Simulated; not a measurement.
# One crystal, many levels of theory: SiSe2 (1T monolayer)

Which level of theory is worth its cost for the gap of SiSe2 (1T monolayer)?

Method: density functionals, hybrids and G0W0, plane waves, PAW.

### 1. Set-up

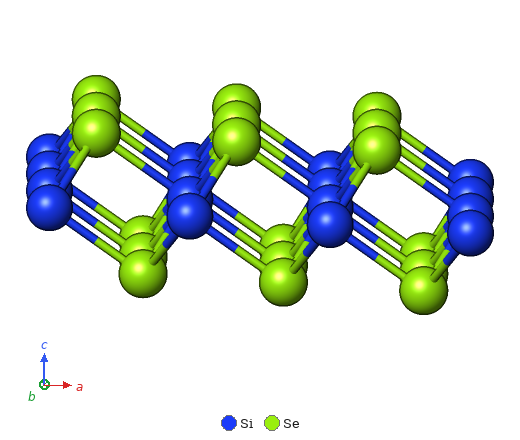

The starting structure, seen nearly edge on (silicon blue, selenium green). 3×3×1 cells are drawn. Some periodic images of atoms are drawn too.

The cell holds 3 atoms: 1 Si and 2 Se. Cell: a = 3.508 Å, b = 3.508 Å, c = 28.900 Å, α = 90.0°, β = 90.0°, γ = 120.0°. Vacuum lies along c.

The structure was relaxed with PBE. The runs that relaxed it are not among those shown. The Coulomb interaction is cut off across the vacuum.

### 2. PBE on the 6×6×1 mesh

Levels along a band path, at the cheap level, show where the edges lie and whether the meshes to come will hold them.

This step: DFT, PBE, plane waves, PAW; PAW set soft_1.

File input.yaml:

```yaml
crystal:
  lattice:
    - [3.5082383166, 0.0, 0.0]
    - [-1.7541191583, 3.0382235047, 0.0]
    - [0.0, 0.0, 28.9]
  atoms:
    - { symbol: Si, position: [0.0, 0.0, 0.5] }
    - { symbol: Se, position: [0.3333333333, 0.6666666667, 0.5496987747] }
    - { symbol: Se, position: [0.6666666667, 0.3333333333, 0.4503012253] }
  periodic: [true, true, false]
kpoints:
  mp_grid: { grid: [6, 6, 1] }
  band_path:
    path:
      - [0, 0, 0]
      - [0.5, 0, 0]
      - [0.3333333333333, 0.3333333333333, 0]
      - [0, 0, 0]
    npoints: 10
hamiltonian:
  xc: pbe
  pseudopotentials: { kind: paw, paw: { folder: soft_1 } }
scf:
  occupations: { method: fermi_dirac, width: 0.02 }
  n_extra_bands: 5
output:
  eigenvalues: true
  forces: true
  stress: true
  write_density: true
  write_potential: true
  elf: true
  volumetric_format: npy
```

Started as:

```bash
$ dft run input.yaml --threads 4 --pin off --max-ram 17510MiB --backend cpu --events-out ev --progress --plain --runs-dir out
```

Numbers of over 12 decimals in the logs are rounded to 6 here.

What it wrote:

```text
scf.n_extra_bands = 5 over 18 filled bands (N_el = 36.0): the run solves 23 bands
Engine: dft, aarch64-unknown-linux-gnu
Pseudopotentials: kind: paw
Pseudopotential: Si, paw, valence charge 4, recommended cutoff 420 eV (normal), soft_1/Si.paw
Pseudopotential: Se, paw, valence charge 16, recommended cutoff 420 eV (normal), soft_1/Se.paw
Functional definition: PBE
  parameter kappa = 0.804
  parameter beta = 0.066725
  exchange = pbe_x(kappa = kappa, mu = beta*pi^2/3)
  correlation = pbe_c(beta = beta)
Crystal: 3 atoms, lattice volume = 308.040 Å³
Basis set: ecut = 420 eV, 5971 PW (Γ), exchange–correlation on 48×48×400 points (8 copies of the dense FFT grid, shifted against one another)
Bands: 23, of which v1, the nominal top of the filled ones, is band 18 counted from 1 (17 counted from 0)
Symmetry: 12 space group operations
Space group: P-3m1 (ITA 164), of the structure as read, at distance tolerance 6.8e-5 Å
k-points: 7 of 36
Non-local potential: Si, projectors of the file, l = 0: 2, l = 1: 2, l = 2: 1
Non-local potential: Se, projectors of the file, l = 0: 2, l = 1: 2, l = 2: 3, l = 3: 1
PAW form: soft (Blöchl's): semilocal exchange-correlation on the pseudo side does not see the compensation charge
PAW one-centre angular grid: Si, 110 points (default); XC on 64 Gauss nodes
PAW one-centre angular grid: Se, 590 points (default); XC on 64 Gauss nodes
Initial density: superposition of atomic densities (neutral atoms: chi_scale 0, normalization atom)
Initial wavefunctions: pseudopotential atomic-orbital guess
Functional: x = pbe(κ = 0.804, μ = 0.219515), c = pbe(β = 0.066725)
iter 1 solved again at ethr=1.66e-3 eV; its pass at ethr=3.10e-3 eV (dr2=5.96e-1 eV) is discarded
SCF iter   1: F=—  HF=-11575.092605 eV  |F-HF|=—  |Δ(HF+E_count)|=         —  Δρ=1.43e-2  dr2=6.04e-1  ethr=1.66e-3  ⟨swp⟩=1.9  Hψ=1510  notcnv=0
preconditioner: auto → none  [insulator: Δε(μ)=0.672 eV  Ē_g=10.538 eV  σ=0.020 eV  W_gap=1.00  n_scr=16 (ndim 8)  ℏωp=8.5 eV  f_vac=0.761  D(μ)=0.00/eV (n_scr^D=0)  ε∞_Penn≈1.6]
SCF iter   2: F=—  HF=-11574.968478 eV  |F-HF|=—  |Δ(HF+E_count)|=   1.24e-1  Δρ=6.35e-3  dr2=7.96e-2  ethr=1.66e-3  ⟨swp⟩=3.6  Hψ=302  notcnv=0
SCF iter   3: F=—  HF=-11574.965786 eV  |F-HF|=—  |Δ(HF+E_count)|=   2.69e-3  Δρ=2.01e-3  dr2=2.17e-2  ethr=2.21e-4  ⟨swp⟩=3.7  Hψ=329  notcnv=0  defer=1
SCF iter   4: F=—  HF=-11574.965068 eV  |F-HF|=—  |Δ(HF+E_count)|=   7.19e-4  Δρ=9.50e-4  dr2=1.16e-2  ethr=6.04e-5  ⟨swp⟩=4.6  Hψ=314  notcnv=0  defer=2
SCF iter   5: F=—  HF=-11574.962466 eV  |F-HF|=—  |Δ(HF+E_count)|=   2.60e-3  Δρ=2.23e-4  dr2=1.70e-4  ethr=3.21e-5  ⟨swp⟩=3.4  Hψ=284  notcnv=0  defer=4
SCF iter   6: F=—  HF=-11574.962438 eV  |F-HF|=—  |Δ(HF+E_count)|=   2.82e-5  Δρ=4.79e-5  dr2=4.01e-6  ethr=4.71e-7  ⟨swp⟩=3.0  Hψ=364  notcnv=0  defer=4
SCF iter   7: F=—  HF=-11574.962401 eV  |F-HF|=—  |Δ(HF+E_count)|=   3.73e-5  Δρ=1.05e-5  dr2=2.96e-7  ethr=1.11e-8  ⟨swp⟩=3.4  Hψ=342  notcnv=0  defer=4
SCF iter   8: F=-11574.962401 eV  HF=-11574.962401 eV  |F-HF|=5.23e-8  |Δ(HF+E_count)|=   3.69e-7  Δρ=2.01e-6  dr2=1.05e-8  ethr=2.78e-10  ⟨swp⟩=21.0  Hψ=1607  notcnv=0
SCF 1 converged in 8 iterations: F = -11574.962401 eV  dr2 = 1.05e-8
  Residual-converged pass: ⟨swp⟩=1.0  Hψ=189  notcnv=0  max |occ|·‖R‖ = 7.0e-9 eV (tolerance 1.0e-8 eV)  dr2=1.05e-8  dr2_onsite=5.47e-8  max |Δocc| = 1.1e-15
[...]
NSCF: frozen V_eff on 31 k-points
SCF converged after 8 iterations
Free energy (F): -11574.962401 eV
Harris-Foulkes:  -11574.962401 eV  (|F-HF|=5.23e-8)
Internal energy: -11574.962400 eV  (E = F + TS)
E sigma→0 (E₀):  -11574.962400 eV
Entropy (-TS):   -0.000001 eV (-0.000 meV/atom)
Fermi energy:    -5.406476 eV
--- Per-component energies (eV) ---
  E_band       = -1233.660106
  E_kinetic    = 264.581218
  E_local      = -66685.549903  (includes V_loc(G=0)·N_el)
  E_nonlocal   = -688.346481
  E_hartree    = 33241.430911
  E_xc         = -227.327183
  E_vxc        = -229.530422  (∫ρ·V_xc dr)
  E_paw        = -4771.316438  (= ΣΔE_a)
  E_vpaw       = -377.662110  (= ΣTr[D̂ρ^β])
  E_aug_tail   = -0.000731  (compensation charges beyond the density's cutoff)
  E_ewald      = 27291.566207
  E_smearing   = -0.000001  (= −TS)
  E_closure    = -0.000000  (closes the sum)
  Σ components = -11574.962401   (vs F -11574.962401, Δ=0.00e0)
--- Forces (eV/Å), atoms counted from 1 ---
  atom   1  Si     0.00000000     0.00000000     0.00000000
  atom   2  Se     0.00000000    -0.00000000    -0.02392453
  atom   3  Se    -0.00000000     0.00000000     0.02392453
  max |Σ_I F_I| component: 2.31e-18 eV/Å
--- 2D stress c σ (N/m, compression-positive) ---
        0.113097       0.000000       0.000000
       -0.000000       0.113097       0.000000
        0.000000       0.000000       0.000000
  P = ½ c Tr σ = 0.1131 N/m
--- Band table (eV; the first three rows and the last of 7) ---
  k-point 0: bands = [... 14 lower, -6.1651, -6.1651, -5.9702, -5.9702, -3.4216, -2.1632, -1.3240, -1.3240, ... 1 higher]
  k-point 1: bands = [... 14 lower, -7.2895, -7.2477, -6.9133, -5.6586, -2.9506, -1.5433 (-1.5433°), -0.6947 (-0.6947°), -0.3430, ... 1 higher]
  k-point 2: bands = [... 14 lower, -8.6444, -8.2061, -6.6958, -6.0337, -4.4748, -1.1789, -0.7066, 0.1490, ... 1 higher]
  k-point 6: bands = [... 14 lower, -10.3676, -9.9420, -6.8622, -6.8622, -3.6135, -0.1437, -0.1437, 0.8922, ... 1 higher]
  ° read free of the cell's end (the report's vacuum.weakly_bound_levels)
```

Elapsed: 2.6 s, on 4 threads of Arm Neoverse V1, shared host; peak memory 0.57 GiB.

This step gave:

| Item | Value |
| --- | --- |
| filled bands | 18 |
| gap | 0.4780 eV |
| valence top at | k = (0.150, 0.000, 0.000) |
| conduction bottom at | M |
| least direct gap | 1.087 eV |
| cell height | 28.9 Å |
| thickness between outer atoms | 2.873 Å |
| ionisation potential (top face) | 5.646 eV |
| electron affinity (top face) | 5.168 eV |

The gap is indirect, with the least direct gap 0.61 eV higher.

### 3. PBE+SOC on the 9×9×1 mesh

Spin-orbit coupling can split or shift the edges; a non-collinear run measures by how much.

This step: DFT, PBE with spin-orbit coupling, plane waves, PAW; PAW set soft_1.

Changes to input.yaml since step 2:

```diff
@@ -11,3 +11,3 @@
 kpoints:
-  mp_grid: { grid: [6, 6, 1] }
+  mp_grid: { grid: [9, 9, 1] }
   band_path:
@@ -21,6 +21,9 @@
   xc: pbe
-  pseudopotentials: { kind: paw, paw: { folder: soft_1 } }
+  pseudopotentials: { kind: paw_fr, paw: { folder: soft_1 } }
 scf:
   occupations: { method: fermi_dirac, width: 0.02 }
-  n_extra_bands: 5
+  n_extra_bands: 10
+magnetization:
+  noncollinear: true
+  spin_orbit: true
 output:
@@ -29,5 +32 @@
   stress: true
-  write_density: true
-  write_potential: true
-  elf: true
-  volumetric_format: npy
```

What it wrote:

```text
[...]
non-collinear run that drives no moment, with spin-orbit: no starting moment large enough to seed its density (crystal.atoms[].spin), no starting occupations that ask for one, no magnetisation constraint and no magnetic field, so the semilocal B_xc is pinned to zero
Crystal: 3 atoms, lattice volume = 308.040 Å³
Basis set: ecut = 420 eV, 5971 PW (Γ), exchange–correlation on 48×48×400 points (8 copies of the dense FFT grid, shifted against one another)
Bands: 46, of which v1, the nominal top of the filled ones, is band 36 counted from 1 (35 counted from 0)
Symmetry: 12 space group operations + 12 with time reversal
[...]
k-points: 12 of 81
Projection manifold: j_resolved (fully-relativistic pseudo-atomic orbitals)
[...]
atom   1  Si     0.00000000     0.00000000     0.00000000
  atom   2  Se     0.00000000    -0.00000000     0.00722292
  atom   3  Se     0.00000000     0.00000000    -0.00722292
  max |Σ_I F_I| component: 1.16e-18 eV/Å
--- 2D stress c σ (N/m, compression-positive) ---
        0.036269       0.000000       0.000000
        0.000000       0.036269       0.000000
        0.000000       0.000000       0.000000
  P = ½ c Tr σ = 0.0363 N/m
--- Band table (eV; the first three rows and the last of 12) ---
  k-point 0: bands = [... 32 lower, -6.0579, -6.0579, -5.8387, -5.8387, -3.4218, -3.4218, -2.1692, -2.1692, ... 6 higher]
  k-point 1: bands = [... 32 lower, -6.5723, -6.5723, -5.6585, -5.6585, -2.7388, -2.7388, -1.7984 (-1.7984°), -1.7984 (-1.7984°), ... 6 higher]
  k-point 2: bands = [... 32 lower, -6.8380, -6.8380, -5.7540, -5.7540, -3.4670, -3.4670, -1.2662, -1.2662, ... 6 higher]
  k-point 11: bands = [... 32 lower, -6.9085, -6.9085, -6.8318, -6.8318, -3.6193, -3.6193, -0.1522, -0.1522, ... 6 higher]
  ° read free of the cell's end (the report's vacuum.weakly_bound_levels)
[key lines of the parts left out:]
SCF converged after 8 iterations
Magnetization: |M| = 0.0000 μB,  M = (+0.0000, +0.0000, +0.0000) μB
Free energy (F): -11575.315581 eV
Fermi energy:    -5.372046 eV
```

Run time: 33 s. Hardware: 4 threads; peak memory 1.2 GiB.

This step gave:

* filled bands: 36
* gap: 0.4841 eV
* valence top at: k = (0.150, 0.000, 0.000)
* conduction bottom at: M
* least direct gap: 1.076 eV
* cell height: 28.9 Å
* thickness between outer atoms: 2.873 Å
* ionisation potential (top face): 5.649 eV
* electron affinity (top face): 5.165 eV

The gap stands +0.01 eV against PBE, no more than the change of mesh can make.

### 4. HSE06 on the 6×6×1 mesh

The screened hybrid is the usual rung above semilocal functionals: a quarter of exact exchange, cut off beyond a few ångström.

This step: DFT, HSE06, plane waves, PAW; PAW set soft_1.

File input.yaml:

```yaml
crystal:
  lattice:
    - [3.5082383166, 0.0, 0.0]
    - [-1.7541191583, 3.0382235047, 0.0]
    - [0.0, 0.0, 28.9]
  atoms:
    - { symbol: Si, position: [0.0, 0.0, 0.5] }
    - { symbol: Se, position: [0.3333333333, 0.6666666667, 0.5496987747] }
    - { symbol: Se, position: [0.6666666667, 0.3333333333, 0.4503012253] }
  periodic: [true, true, false]
kpoints:
  mp_grid: { grid: [6, 6, 1] }
  band_path:
    path:
      - [0.0, 0.0, 0.0]
      - [0.5, 0.0, 0.0]
      - [0.3333333333, 0.3333333333, 0.0]
      - [0.15, 0.0, 0.0]
    npoints: 1
hamiltonian:
  xc: hse06
  pseudopotentials: { kind: paw, paw: { folder: soft_1 } }
scf:
  occupations: { method: fixed }
  n_extra_bands: 5
  convergence: { dr2_threshold: 1.0e-10 }
output:
  eigenvalues: true
```

What it wrote:

```text
[...]
davidson cushion auto → on  (no smearing: the cushion is to keep the highest requested band from converging to the state above it; pin scf.eigensolver.cushion to override)
Crystal: 3 atoms, lattice volume = 308.040 Å³
Basis set: ecut = 420 eV, 5971 PW (Γ)
Bands: 23, of which v1, the nominal top of the filled ones, is band 18 counted from 1 (17 counted from 0)
Symmetry: 12 space group operations
[...]
k-points: 7 of 36
[...]
k-point 0: bands = [... 14 lower, -6.7629, -6.7629, -6.5070, -6.5070, -3.0931, -1.7842, -0.8991, -0.8991, ... 1 higher]
  k-point 1: bands = [... 14 lower, -7.9293, -7.9267, -7.5944, -6.1844, -2.6600, -1.1687, -0.2080, -0.0439, ... 1 higher]
  k-point 2: bands = [... 14 lower, -9.4695, -8.9835, -7.3600, -6.5896, -4.3015, -0.8093, -0.3632, 0.7061, ... 1 higher]
  k-point 6: bands = [... 14 lower, -11.3393, -10.8990, -7.5189, -7.5189, -3.3643, 0.2916, 0.2916, 1.4447, ... 1 higher]
  the weakly bound empty levels are not read free of the cell's end (exact_exchange)
[key lines of the parts left out:]
Free energy (F): -11578.414254 eV
Fermi energy:    -6.184351 eV
```

Elapsed: 54 s, on 4 threads; peak memory 3.7 GiB; 3.4 min of CPU time.

This step gave:

```yaml
gap: 1.122 eV
valence_top_at: k = (0.150, 0.000, 0.000)
conduction_bottom_at: M
least_direct_gap: 1.783 eV
ionisation_potential_top_face: 6.172 eV
electron_affinity_top_face: 5.050 eV
```

The gap stands +0.64 eV against PBE.

### 5. PBE0 on the 6×6×1 mesh

PBE0 differs from HSE06 by long-range exchange, so the pair shows what that tail is worth.

This step: DFT, PBE0, plane waves, PAW; PAW set soft_1.

Changes to input.yaml since step 4:

```diff
@@ -20,3 +20,3 @@
 hamiltonian:
-  xc: hse06
+  xc: pbe0
   pseudopotentials: { kind: paw, paw: { folder: soft_1 } }
@@ -25,3 +25,2 @@
   n_extra_bands: 5
-  convergence: { dr2_threshold: 1.0e-10 }
 output:
```

What it wrote:

```text
[...]
Crystal: 3 atoms, lattice volume = 308.040 Å³
Basis set: ecut = 420 eV, 5971 PW (Γ)
Bands: 23, of which v1, the nominal top of the filled ones, is band 18 counted from 1 (17 counted from 0)
Symmetry: 12 space group operations
[...]
k-points: 7 of 36
[...]
SCF iter   6: F=-11574.967192 eV  HF=-11574.967189 eV  |F-HF|=2.29e-6  |Δ(HF+E_count)|=   3.78e-6  Δρ=6.56e-5  dr2=6.36e-6  ethr=2.76e-7  ⟨swp⟩=3.1  Hψ=415  notcnv=0
[...]
k-point 0: bands = [... 14 lower, -7.1176, -7.1176, -6.8472, -6.8472, -2.7704, -1.4505, -0.5312, -0.5312, ... 1 higher]
  k-point 1: bands = [... 14 lower, -8.2987, -8.2929, -7.9737, -6.5224, -2.3059, -0.8352, 0.1701, 0.2111, ... 1 higher]
  k-point 2: bands = [... 14 lower, -9.8675, -9.3570, -7.7312, -6.9398, -3.9595, -0.4624, -0.0036, 1.0942, ... 1 higher]
  k-point 6: bands = [... 14 lower, -11.7565, -11.3051, -7.8885, -7.8885, -3.0022, 0.6623, 0.6623, 1.8315, ... 1 higher]
  the weakly bound empty levels are not read free of the cell's end (exact_exchange)
[key lines of the parts left out:]
Free energy (F): -11578.452086 eV
Fermi energy:    -6.522385 eV
```

Elapsed: 52 s, on 4 threads; peak memory 3.7 GiB.

Numbers from this step:

| Item | Value |
| --- | --- |
| gap | 1.794 eV |
| valence top at | k = (0.150, 0.000, 0.000) |
| conduction bottom at | M |
| least direct gap | 2.473 eV |
| ionisation potential (top face) | 6.508 eV |
| electron affinity (top face) | 4.713 eV |

The gap stands +1.32 eV against PBE.

[end of part 1 of 2]

[Paths, hosts, dates, memory and timing lines, banners, echoed tables and standing remarks are left out of the program output.]

[Logs are printed without paths, hosts, clocks, repeated set-up lines and the standing remarks that a program may print on its own settings, such as how far it seeks lower states.]

[Runs of the session that timed out or met a known fault of the program may be left out.]

[Cells called generated may have been cut or substituted from an entry of the Crystallography Open Database or the Materials Project.]

[Hosts, paths, dates, database ids (printed as entryN), source tags and the programs' standing remarks are cut or masked in the printed files.]
